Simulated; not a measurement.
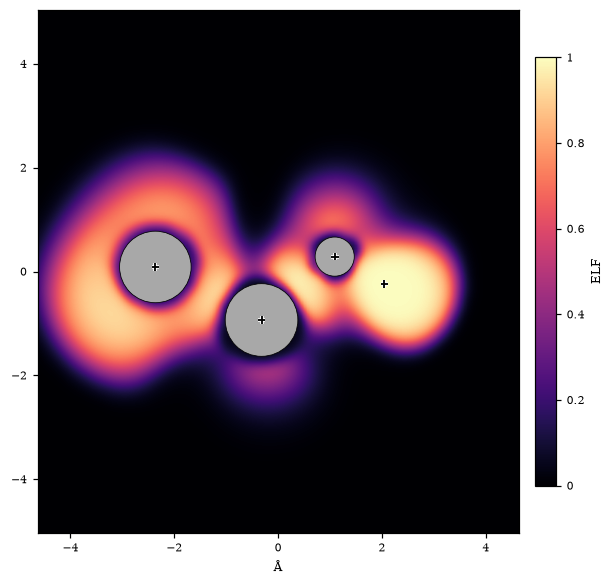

The electron localisation function on a plane through atoms (crosses mark nuclei in the plane; grey discs cover the cores).

All numbers below come from RKS PBE0-D4/def2-TZVPP.

Candidates:
A. CH6SeSi···H2
B. BFHIO
C. CH8N2Si···H2

### Which system is this?

Candidate A: CH6SeSi···H2 on the plane of atoms C5, Si1 and Se7, which holds Si, C, Se and H. C–Si (1.86 Å): the ELF peaks at about 0.95 between the atoms; a covalent bond. Si–Se (2.29 Å): the ELF peaks at about 0.90 between the atoms: a covalent bond.

Cost: 3 timed runs behind this (PBE0-D4/def2-TZVPP; inputs of 5 to 14 atoms) took 1.7 to 4.2 s of wall time each, on 2 to 8 threads of Arm Neoverse V1. The hosts were shared with other jobs. The program was a development build.
